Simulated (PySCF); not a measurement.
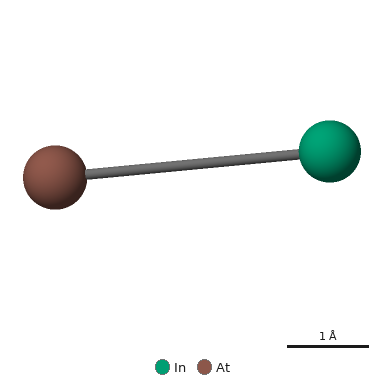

A diatomic species, drawn at its MP2/cc-pVDZ(-PP) (UHF) bond length. The species has charge +1 and is a spin doublet. Singly occupied orbitals: π↑. Program: PySCF 2.14.0; In cc-pVDZ-PP with ECP28, At cc-pVDZ-PP with ECP60; scalar-relativistic core potentials.

Give the equilibrium distance, the harmonic wavenumber and the dissociation energy to ground-configuration atoms with M06-L/cc-pVDZ(-PP) (UKS); MP2/cc-pVDZ(-PP) (UHF).

The species is InAt(+).

```csv
level,r_e (Å),ω_e (cm⁻¹),D_e (eV)
M06-L/cc-pVDZ(-PP) (UKS),3.458,72,0.58
MP2/cc-pVDZ(-PP) (UHF),3.496,64,0.42
```
